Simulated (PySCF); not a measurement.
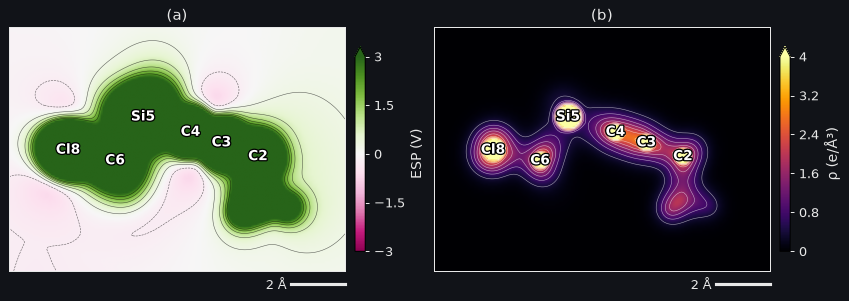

The picture shows: C$_{5}$H$_{8}$Cl$_{2}$Si. (a) molecular electrostatic potential; (b) total electron density on the plane of atoms Si5, C6 and Cl8.

Geometry: GFN2-xTB.

These are results of wB97X-D/def2-SVPD, SCF density, gas phase in PySCF 2.14.0, not measurements.

| atom | x (Å) | y (Å) | z (Å) |
| --- | --- | --- | --- |
| C | -2.6518 | 0.6141 | -0.7612 |
| C | -2.3168 | -0.6522 | 0.0295 |
| C | -0.8937 | -0.7554 | 0.2650 |
| C | 0.2986 | -0.8039 | 0.4448 |
| Si | 2.1200 | -0.8742 | 0.6770 |
| C | 2.7391 | 0.8794 | 0.1501 |
| Cl | 2.2771 | 1.2091 | -1.5338 |
| Cl | 4.5085 | 0.9583 | 0.3066 |
| H | -3.7236 | 0.6721 | -0.9383 |
| H | -2.1375 | 0.6092 | -1.7193 |
| H | -2.3409 | 1.4989 | -0.2105 |
| H | -2.6460 | -1.5364 | -0.5242 |
| H | -2.8340 | -0.6411 | 0.9935 |
| H | 2.7616 | -1.8356 | -0.2147 |
| H | 2.4926 | -1.0335 | 2.0830 |
| H | 2.3392 | 1.7001 | 0.7436 |

> What does the map show?

The plane passes through C, Si and Cl nuclei. C–C (1.21 Å): ρ at the midpoint is about 2.7 e/Å³. C–Cl (1.78 Å): ρ at the midpoint is about 1.3 e/Å³. C–Si (1.84 Å): ρ at the midpoint is about 0.96 e/Å³. C–Si (1.93 Å): ρ at the midpoint is about 0.91 e/Å³. Outside the dense part of the molecule the potential is most negative (−0.7 V) near C4.

The TDDFT wB97X-D/def2-SVPD run behind this (16 atoms in its input) needed 2.2 min of wall time on one thread of Arm Neoverse N1, with a peak memory of 1 GiB. The host was shared with other jobs, which can slow a run.
